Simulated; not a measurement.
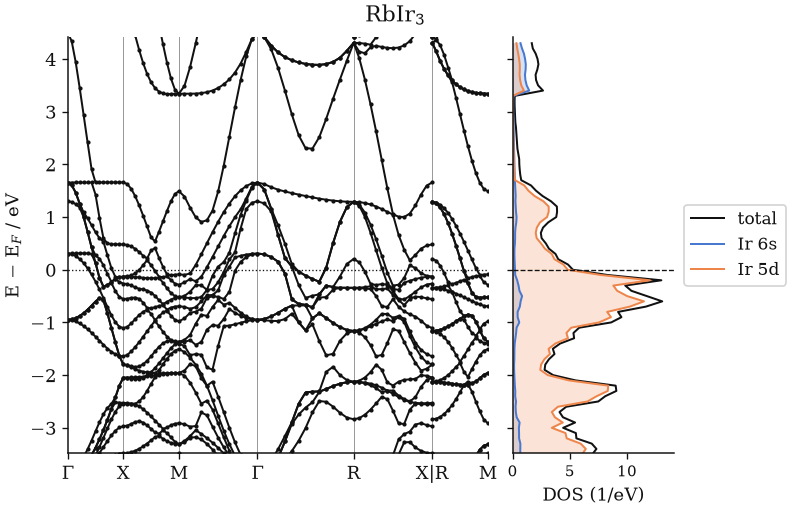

Write a caption that states what the plot shows.

Band structure and density of states of RbIr₃, space group Pm-3m (No. 221), 4 atoms in the cell. Computed with an electronic-structure code: DFT PBE, scalar-relativistic, plane waves, PAW, no spin polarisation, 12×12×12 k mesh, 420 eV cutoff. Energies are counted from the Fermi level. The partial curves are projected on Löwdin-orthogonalised atomic shells.

A metal: 6 bands cross the Fermi level along this path. Bands cross the Fermi level on every line of the path. At M the nearest levels lie 0.09 eV below and 1.49 eV above the Fermi level. The density of states at the Fermi level isn't well fixed here: it changes fast, and within 0.3 eV it runs from 3.7 to 13 per eV and cell.

The structure is an invented one, so it need not be a known or stable phase. Spin-orbit coupling is left out, which matters for Ir. The run has no spin polarisation, and a density of states this high at the Fermi level may favour a magnetic state.

Time and hardware: the PBE single point behind this (4 atoms in its input) took 17 s of wall time on one thread of AMD EPYC 9R45 (Zen 5), with a peak memory of 0.52 GiB. The host was shared, and the program was a development build.
